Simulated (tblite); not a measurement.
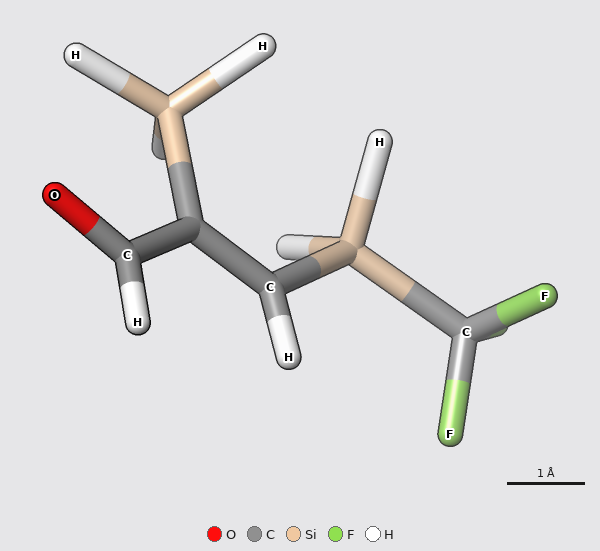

Fig. 1: The starting structure (stick view, seen at a tilt). Bond lengths as drawn: C–C 1.33 to 1.46 Å, C–F 1.38 to 1.39 Å, C–H 1.07 Å, C–O 1.26 Å, C–Si 1.85 to 1.86 Å and H–Si 1.45 to 1.50 Å.

Run report: C4H7F3OSi2, geometry relaxation (part 1 of 4)

C4H7F3OSi2, computed with GFN2-xTB geometry optimisation, gas phase (tblite 0.8.0).

It belongs to a series of runs on one base structure; here: SiH2 inserted into a C-C bond.

**The program's output**
```
step      E/eV     max force
  0    -918.93922    4.221
  1    -919.15857    4.329
  2    -919.29979    1.058
  3    -919.36001    0.684
  4    -919.43408    0.556
  5    -919.45542    0.613
  6    -919.50173    0.414
  7    -919.52296    0.384
  8    -919.55112    0.411
  9    -919.58037    0.415
 10    -919.61119    0.401
 11    -919.63264    0.367
 12    -919.64747    0.239
 13    -919.65891    0.271
 14    -919.66912    0.282
 15    -919.67890    0.251
 16    -919.68855    0.279
 17    -919.69731    0.248
 18    -919.70389    0.174
 19    -919.70847    0.139
 20    -919.71181    0.140
 21    -919.71454    0.165
 22    -919.71711    0.141
 23    -919.71946    0.130
 24    -919.72172    0.140
 25    -919.72422    0.135
 26    -919.72702    0.151
 27    -919.72995    0.123
 28    -919.73270    0.145
 29    -919.73511    0.133
 30    -919.73737    0.116
 31    -919.73974    0.126
 32    -919.74211    0.127
 33    -919.74450    0.144
 34    -919.74695    0.148
 35    -919.74944    0.137
 36    -919.75220    0.157
 37    -919.75540    0.185
 38    -919.75863    0.171
 39    -919.76126    0.123
 40    -919.76305    0.083
 41    -919.76441    0.088
 42    -919.76575    0.091
 43    -919.76707    0.097
 44    -919.76829    0.087
 45    -919.76940    0.089
 46    -919.77046    0.106
 47    -919.77131    0.081
 48    -919.77181    0.041
 49    -919.77205    0.034
 50    -919.77222    0.040
 51    -919.77239    0.042
 52    -919.77259    0.042
 53    -919.77282    0.043
 54    -919.77301    0.034
 55    -919.77315    0.023
 56    -919.77324    0.021
 57    -919.77331    0.021
 58    -919.77341    0.028
 59    -919.77353    0.033
 60    -919.77367    0.033
 61    -919.77383    0.036
 62    -919.77404    0.040
 63    -919.77431    0.039
 64    -919.77457    0.034
 65    -919.77472    0.019
 66    -919.77479    0.021
 67    -919.77486    0.021
 68    -919.77498    0.025
 69    -919.77519    0.034
 70    -919.77548    0.045
 71    -919.77580    0.045
 72    -919.77608    0.041
 73    -919.77629    0.033
 74    -919.77646    0.031
 75    -919.77659    0.039
 76    -919.77671    0.033
 77    -919.77685    0.030
 78    -919.77704    0.041
 79    -919.77728    0.055
 80    -919.77756    0.076
 81    -919.77788    0.075
 82    -919.77822    0.048
 83    -919.77856    0.050
 84    -919.77888    0.046
 85    -919.77919    0.082
 86    -919.77961    0.082
 87    -919.78038    0.054
 88    -919.78101    0.056
 89    -919.78163    0.076
 90    -919.78231    0.089
 91    -919.78330    0.092
 92    -919.78442    0.105
 93    -919.78315    0.219
 94    -919.78616    0.094
 95    -919.78688    0.074
 96    -919.78858    0.062
 97    -919.79035    0.082
 98    -919.79237    0.096
 99    -919.79334    0.103
100    -919.79379    0.084
101    -919.79459    0.069
102    -919.79521    0.069
103    -919.79703    0.084
104    -919.79851    0.102
105    -919.79942    0.112
106    -919.80000    0.089
107    -919.80031    0.029
108    -919.80058    0.036
109    -919.80084    0.051
110    -919.80125    0.066
111    -919.80172    0.064
112    -919.80226    0.047
113    -919.80267    0.047
114    -919.80291    0.045
115    -919.80309    0.033
116    -919.80328    0.038
117    -919.80356    0.037
118    -919.80384    0.053
119    -919.80420    0.053
120    -919.80456    0.035
121    -919.80495    0.039
122    -919.80531    0.047
123    -919.80559    0.030
124    -919.80582    0.033
125    -919.80600    0.037
126    -919.80616    0.039
127    -919.80633    0.035
128    -919.80658    0.036
129    -919.80697    0.049
130    -919.80754    0.058
131    -919.80820    0.067
132    -919.80879    0.048
133    -919.80921    0.040
134    -919.80953    0.042
135    -919.80983    0.060
136    -919.81015    0.067
137    -919.81052    0.055
138    -919.81099    0.041
139    -919.81128    0.135
140    -919.81169    0.058
141    -919.81234    0.047
142    -919.81267    0.045
143    -919.81293    0.028
144    -919.81313    0.035
145    -919.81335    0.035
146    -919.81357    0.045
147    -919.81376    0.034
148    -919.81394    0.033
149    -919.81413    0.031
150    -919.81438    0.047
151    -919.81468    0.051
152    -919.81498    0.043
153    -919.81524    0.055
154    -919.81543    0.041
155    -919.81558    0.040
156    -919.81571    0.024
157    -919.81582    0.026
158    -919.81592    0.030
159    -919.81606    0.029
160    -919.81620    0.031
161    -919.81634    0.028
162    -919.81649    0.026
163    -919.81663    0.024
164    -919.81677    0.029
165    -919.81689    0.029
166    -919.81700    0.024
167    -919.81710    0.021
168    -919.81722    0.021
169    -919.81737    0.031
170    -919.81754    0.032
171    -919.81777    0.040
172    -919.81807    0.040
173    -919.81844    0.050
174    -919.81866    0.058
175    -919.81903    0.042
176    -919.81919    0.033
177    -919.81937    0.032
178    -919.81953    0.047
179    -919.81982    0.047
180    -919.82014    0.056
181    -919.82041    0.051
182    -919.82061    0.026
183    -919.82072    0.024
184    -919.82082    0.025
185    -919.82092    0.027
186    -919.82100    0.028
187    -919.82107    0.019
188    -919.82112    0.013
189    -919.82115    0.009
```

**Trajectory as extended XYZ (Å, eV, eV/Å), 47 of the 190 frames kept, from step=0 to step=189**
```
17
Properties=species:S:1:pos:R:3:forces:R:3 step=0 energy=-918.93922
O    -3.5659   -1.1459   -0.3959    2.5370  -0.9590  -0.6570
C    -2.3682   -1.4587   -0.6123   -3.4700   2.0100   1.3190
C    -1.3444   -0.4962   -0.2201    0.2160  -0.8270  -0.5050
Si   -1.7668    1.1518    0.5202   -0.6700   0.6470   0.8100
C    -0.0484   -0.7497   -0.3998    0.5990  -0.2740  -0.2810
Si    1.2213    0.5104    0.0837   -1.8910   1.2500   0.6070
C     2.9513   -0.1459   -0.0133    1.6780  -0.5090   0.1220
F     3.2770   -0.8284    1.1485    0.1440   0.7060  -1.4070
F     3.1711   -1.0031   -1.0696    0.2920   0.9520   1.1280
F     3.7825    0.9633   -0.1218   -0.3130  -1.6780   0.0540
H    -2.1627   -2.4201   -1.0412    0.5490  -0.5140  -0.3080
H    -1.1609    1.1273    1.8896   -0.4520   0.0700  -0.4180
H    -1.0502    2.1248   -0.3052   -0.2340   0.1240   0.0230
H    -3.1885    1.4170    0.5623   -0.1090   0.0050   0.0040
H     0.2880   -1.6700   -0.8385   -0.0320  -0.5010  -0.1980
H     1.0760    1.7669   -0.6807    0.4560  -0.3390  -0.0900
H     0.8818    0.8684    1.4842    0.7010  -0.1640  -0.2010
17
Properties=species:S:1:pos:R:3:forces:R:3 step=4 energy=-919.43408
O    -3.5807   -1.1603   -0.4056    0.2480  -0.1370  -0.0490
C    -2.4172   -1.4333   -0.5846   -0.0990   0.2500   0.0630
C    -1.3322   -0.5042   -0.2315   -0.2110  -0.0780  -0.0030
Si   -1.8015    1.1676    0.5451   -0.2250  -0.1020  -0.2560
C    -0.0330   -0.7764   -0.4248   -0.1220  -0.0560  -0.0660
Si    1.1610    0.5542    0.1069    0.0170  -0.1760  -0.0990
C     2.9409   -0.1360   -0.0047    0.5320  -0.1600  -0.0310
F     3.3143   -0.8093    1.0977   -0.0400  -0.0620   0.1860
F     3.2088   -0.9656   -1.0293   -0.1480  -0.0280  -0.1590
F     3.8130    0.8794   -0.1237    0.1940   0.1730  -0.0190
H    -2.1260   -2.4044   -1.0395    0.0890   0.1380   0.0760
H    -1.2006    1.1365    1.8731   -0.2080   0.0740   0.1710
H    -1.0831    2.1356   -0.2960   -0.2940   0.0980   0.0950
H    -3.2191    1.4208    0.5641   -0.2350   0.0020   0.0100
H     0.2920   -1.7170   -0.8584   -0.0560  -0.0220  -0.0160
H     1.1163    1.7600   -0.7041    0.2320   0.0490  -0.1940
H     0.9401    0.8645    1.5053    0.3290   0.0360   0.2910
17
Properties=species:S:1:pos:R:3:forces:R:3 step=8 energy=-919.55112
O    -3.5937   -1.1798   -0.4104   -0.0010   0.0340   0.0250
C    -2.4246   -1.4144   -0.5787    0.0350  -0.1570  -0.0820
C    -1.3474   -0.4998   -0.2329    0.0590   0.2100   0.0290
Si   -1.8697    1.1571    0.5292   -0.0650   0.1510   0.2080
C    -0.0519   -0.7899   -0.4435    0.2010   0.2520   0.2000
Si    1.1711    0.5419    0.1094    0.3190   0.0200   0.0610
C     2.9954   -0.1387   -0.0030   -0.1910   0.0520  -0.0250
F     3.3392   -0.8195    1.1103    0.0840  -0.0110  -0.1570
F     3.2091   -0.9630   -1.0482    0.0690  -0.0230   0.0910
F     3.8845    0.8673   -0.1275    0.0030  -0.1190   0.0330
H    -2.0850   -2.3648   -1.0219   -0.0270  -0.2270  -0.0960
H    -1.2868    1.1589    1.8832   -0.2170   0.0090  -0.0940
H    -1.1740    2.1690   -0.2722   -0.1580   0.0650  -0.0060
H    -3.2943    1.4195    0.5654   -0.0800  -0.1050  -0.0430
H     0.2737   -1.7434   -0.8720   -0.1890   0.2570   0.0900
H     1.1933    1.7475   -0.7514    0.0430  -0.3210   0.1520
H     1.0542    0.8640    1.5544    0.1140  -0.0850  -0.3860
17
Properties=species:S:1:pos:R:3:forces:R:3 step=12 energy=-919.64747
O    -3.5852   -1.2001   -0.4136    0.1850  -0.0550  -0.0440
C    -2.4114   -1.4138   -0.5875    0.1430   0.0680   0.0320
C    -1.3541   -0.4564   -0.2294   -0.1310   0.0460   0.0450
Si   -1.9638    1.1763    0.5386   -0.0280   0.0290  -0.0710
C    -0.0520   -0.7410   -0.4118   -0.1110   0.0100   0.0500
Si    1.2443    0.5213    0.1154   -0.2190   0.0000  -0.0490
C     3.0445   -0.1468   -0.0094    0.0520  -0.1630  -0.0200
F     3.3819   -0.8397    1.0960    0.1410  -0.1210  -0.0430
F     3.2221   -0.9720   -1.0572    0.2210  -0.0840  -0.0380
F     3.9581    0.8374   -0.1260   -0.0490  -0.1110  -0.0490
H    -2.0538   -2.3709   -1.0226   -0.0480   0.0410   0.0020
H    -1.4267    1.1862    1.8932    0.0070  -0.0010   0.1700
H    -1.3121    2.2239   -0.2480   -0.0130   0.0710  -0.0430
H    -3.3987    1.3888    0.5551   -0.0700  -0.1280  -0.0620
H     0.2120   -1.7005   -0.8606    0.0700   0.1490   0.0830
H     1.2862    1.6703   -0.7749   -0.0460   0.1680  -0.1170
H     1.2016    0.8491    1.5327   -0.1030   0.0800   0.1550
17
Properties=species:S:1:pos:R:3:forces:R:3 step=16 energy=-919.68855
O    -3.5603   -1.2187   -0.4221   -0.2220  -0.0050   0.0050
C    -2.3828   -1.4080   -0.5890   -0.2040  -0.0040   0.0080
C    -1.3719   -0.4214   -0.2164    0.0830  -0.0050   0.0370
Si   -2.0173    1.1994    0.5445   -0.0080   0.0270   0.0940
C    -0.0712   -0.7033   -0.3810    0.1500   0.0700  -0.0210
Si    1.2571    0.5246    0.1162    0.2470   0.1200   0.0520
C     3.0711   -0.1878   -0.0193    0.0050  -0.0680  -0.0440
F     3.4342   -0.8817    1.0779   -0.0310  -0.0930  -0.0240
F     3.2788   -1.0013   -1.0717   -0.0040  -0.0960  -0.0310
F     3.9810    0.8009   -0.1363   -0.0730   0.0410  -0.0130
H    -2.0376   -2.3668   -1.0247    0.2080   0.0840   0.0050
H    -1.5017    1.2003    1.9233   -0.0580   0.0310  -0.0960
H    -1.3861    2.2666   -0.2446   -0.0380  -0.0250   0.0490
H    -3.4649    1.3399    0.5335    0.0170  -0.0810  -0.0470
H     0.1975   -1.6511   -0.8368    0.0670  -0.0700   0.0230
H     1.3196    1.6614   -0.8060   -0.0380   0.0110   0.0420
H     1.2478    0.8590    1.5426   -0.1020   0.0620  -0.0410
17
Properties=species:S:1:pos:R:3:forces:R:3 step=21 energy=-919.71454
O    -3.5722   -1.2376   -0.4315    0.0950   0.0080  -0.0090
C    -2.3876   -1.3945   -0.5821    0.1620   0.0270   0.0110
C    -1.3718   -0.4000   -0.1992   -0.0240   0.0070   0.0130
Si   -2.0567    1.2094    0.5525   -0.0020  -0.0420   0.0180
C    -0.0641   -0.6676   -0.3647   -0.0680  -0.0470   0.0070
Si    1.2992    0.5374    0.1199   -0.1360  -0.0530  -0.0170
C     3.0909   -0.2293   -0.0351    0.0250  -0.0100   0.0010
F     3.4626   -0.9304    1.0547   -0.0550  -0.0160   0.0120
F     3.3131   -1.0399   -1.0862   -0.0930   0.0000  -0.0490
F     3.9853    0.7767   -0.1466    0.0200  -0.0250  -0.0100
H    -1.9876   -2.3334   -1.0208    0.0050   0.0510   0.0090
H    -1.5662    1.2213    1.9340   -0.0200   0.0420   0.0030
H    -1.4491    2.2919   -0.2273   -0.0020   0.0220   0.0200
H    -3.5082    1.2863    0.5072    0.0130  -0.0400  -0.0260
H     0.2045   -1.6239   -0.8102    0.0400  -0.0070   0.0210
H     1.3403    1.6611   -0.8165    0.0430   0.0310   0.0380
H     1.2608    0.8846    1.5418   -0.0030   0.0510  -0.0440
17
Properties=species:S:1:pos:R:3:forces:R:3 step=25 energy=-919.72422
O    -3.5536   -1.2467   -0.4388   -0.0070   0.0260   0.0210
C    -2.3651   -1.3821   -0.5760   -0.0550  -0.0590  -0.0440
C    -1.3700   -0.3834   -0.1853    0.0610  -0.0030   0.0080
Si   -2.0838    1.2094    0.5582    0.0010   0.0850   0.0170
C    -0.0666   -0.6582   -0.3530    0.0890  -0.0080   0.0270
Si    1.3033    0.5319    0.1163    0.0990   0.0880   0.0110
C     3.0960   -0.2489   -0.0446   -0.0810   0.0010   0.0010
F     3.4634   -0.9602    1.0401   -0.0440  -0.0090  -0.0040
F     3.3027   -1.0572   -1.1026   -0.0770   0.0320  -0.0100
F     3.9984    0.7501   -0.1540    0.0010  -0.0580  -0.0130
H    -1.9493   -2.3052   -1.0186    0.0560  -0.1110  -0.0530
H    -1.6140    1.2469    1.9427    0.0040   0.0120   0.0600
H    -1.4936    2.3107   -0.2069    0.0150   0.0200  -0.0090
H    -3.5338    1.2452    0.4855   -0.0260  -0.0240  -0.0150
H     0.2130   -1.6137   -0.7905   -0.0430  -0.0610  -0.0150
H     1.3699    1.6615   -0.8087    0.0140   0.0410  -0.0210
H     1.2760    0.9123    1.5262   -0.0070   0.0290   0.0370
17
Properties=species:S:1:pos:R:3:forces:R:3 step=29 energy=-919.73511
O    -3.5302   -1.2463   -0.4415    0.0260  -0.0980  -0.0470
C    -2.3420   -1.3834   -0.5783    0.0490   0.0100   0.0290
C    -1.3509   -0.3800   -0.1722   -0.0010  -0.0290  -0.0160
Si   -2.0872    1.2178    0.5687    0.0530  -0.1130  -0.0460
C    -0.0479   -0.6630   -0.3398    0.0040   0.0580   0.0050
Si    1.3081    0.5491    0.1152   -0.0340   0.0600   0.0340
C     3.0736   -0.2616   -0.0514    0.0250   0.0190  -0.0010
F     3.4319   -0.9860    1.0275   -0.0320  -0.0410  -0.0450
F     3.2507   -1.0614   -1.1210   -0.0620  -0.0270   0.0240
F     3.9993    0.7142   -0.1637    0.0410  -0.0180   0.0030
H    -1.9097   -2.3033   -1.0295   -0.0930   0.0410   0.0210
H    -1.6329    1.2728    1.9614   -0.0240  -0.0080  -0.0130
H    -1.5025    2.3249   -0.1931    0.0050   0.0070  -0.0060
H    -3.5386    1.2056    0.4625    0.0410   0.0210   0.0150
H     0.2211   -1.6269   -0.7752   -0.0180   0.0790   0.0390
H     1.3884    1.6872   -0.7966   -0.0040   0.0280  -0.0650
H     1.2619    0.9523    1.5170    0.0240   0.0110   0.0680
17
Properties=species:S:1:pos:R:3:forces:R:3 step=33 energy=-919.74450
O    -3.5080   -1.2698   -0.4537   -0.0290   0.0290   0.0330
C    -2.3163   -1.3870   -0.5763   -0.0620  -0.0450  -0.0250
C    -1.3356   -0.3788   -0.1626   -0.0610   0.0300   0.0160
Si   -2.0856    1.2078    0.5684   -0.0440   0.1000   0.0330
C    -0.0301   -0.6464   -0.3246   -0.0500   0.0440   0.0000
Si    1.3131    0.5845    0.1239    0.0070   0.0130   0.0020
C     3.0588   -0.2698   -0.0581   -0.0220  -0.0070   0.0060
F     3.4007   -1.0226    1.0056   -0.0140  -0.0030   0.0270
F     3.1918   -1.0723   -1.1330   -0.0420   0.0310  -0.0240
F     4.0167    0.6736   -0.1722    0.0380  -0.0520  -0.0050
H    -1.8900   -2.2983   -1.0367    0.0960  -0.0660  -0.0200
H    -1.6643    1.2925    1.9732   -0.0090  -0.0460  -0.0730
H    -1.5184    2.3384   -0.1803   -0.0020  -0.0740   0.0150
H    -3.5363    1.1742    0.4459    0.0490   0.0250   0.0130
H     0.2250   -1.6154   -0.7517    0.1340   0.0530   0.0060
H     1.4069    1.7123   -0.8062   -0.0240  -0.0340   0.0060
H     1.2646    0.9894    1.5284    0.0360   0.0030  -0.0090
```

The GFN2-xTB geometry optimisation behind this (17 atoms in its input) took 5.8 s (wall time) on one thread of Intel Xeon at 2.5 GHz, with a peak memory of 0.18 GiB. The host was shared, so the time is rough.
